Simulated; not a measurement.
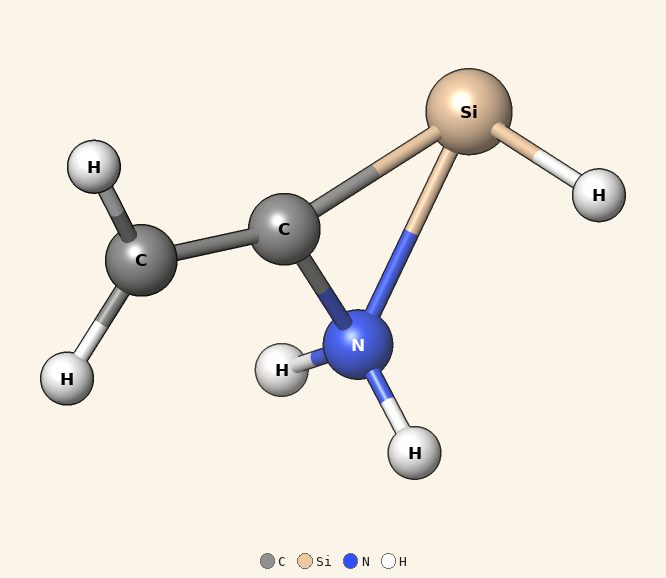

The geometry was computed by an optimisation with PBE0-D4/def2-TZVP. No frequency run is at hand to confirm it as a minimum. Level of theory: RKS PBE0-D4/def2-TZVPP.

Estimate the dispersion correction.

−15.3 kJ/mol.

What is the HOMO energy (Kohn–Sham orbital)?

−5.90 eV.

Estimate the HOMO–LUMO gap.

5.31 eV.

Timing: the PBE0-D4/def2-TZVPP run behind this (9 atoms in its input) took 3.7 s of wall time on 2 threads of Arm Neoverse V1. The host was shared with other jobs. The program was a development build.
